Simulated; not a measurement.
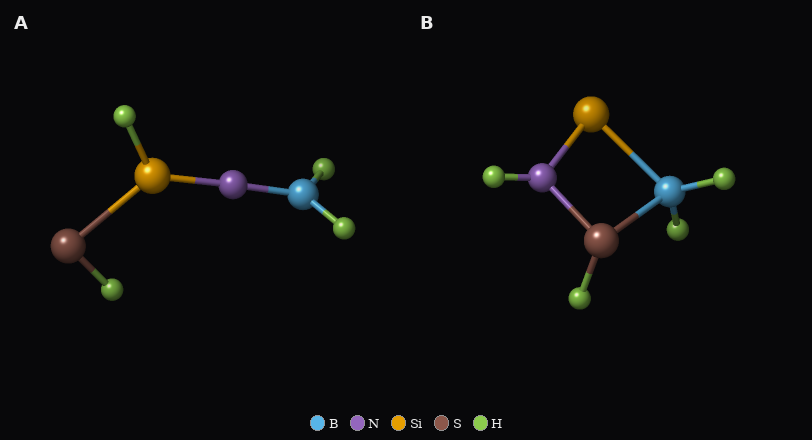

2 stationary structures of one formula. Geometries: PBE0-D4/def2-TZVP. Electronic energies: RHF-CCSD(T) (frozen core)/def2-TZVPP, without zero-point energy. No frequency run is at hand to confirm each as a minimum. Each is one conformer, not always the lowest.

> Rank them by energy, lowest first.

A is lowest (Cs); B lies 56.8 kcal/mol above it (C1).

Cost: of two timed runs behind this (CCSD(T)/def2-TZVPP), the shorter needed 56 s of wall time and the longer 61 s, on 2 threads of Arm Neoverse V1. Shared hosts; development build.
